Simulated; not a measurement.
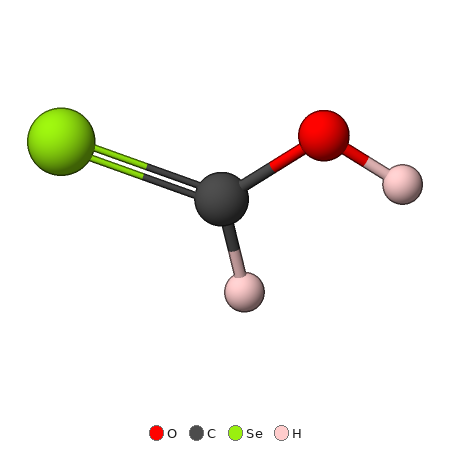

Simulated data, not a measurement (program: the program).

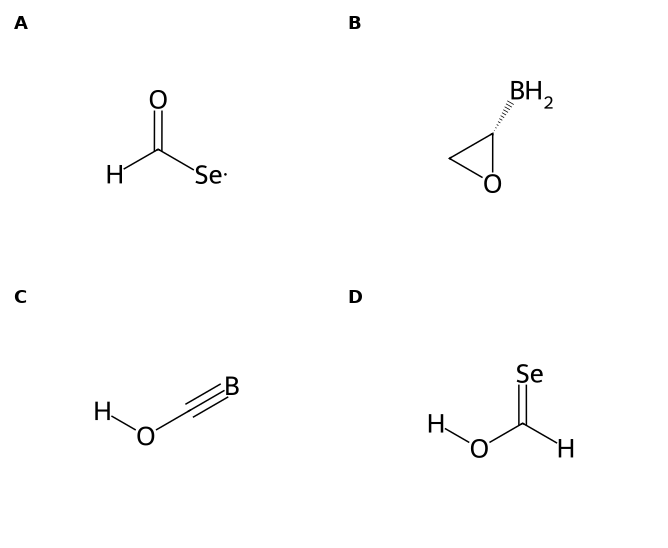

Question: Which structural formula matches the 3D model?

Answer: D, `OC=[Se]`.

Timing: 4 timed runs behind this (inputs of 4 to 9 atoms) needed 6.5 to 42 s of wall time each, on 2 threads of various Arm Neoverse and Intel Xeon processors. The hosts were shared, so the times are rough. The program was a development build.
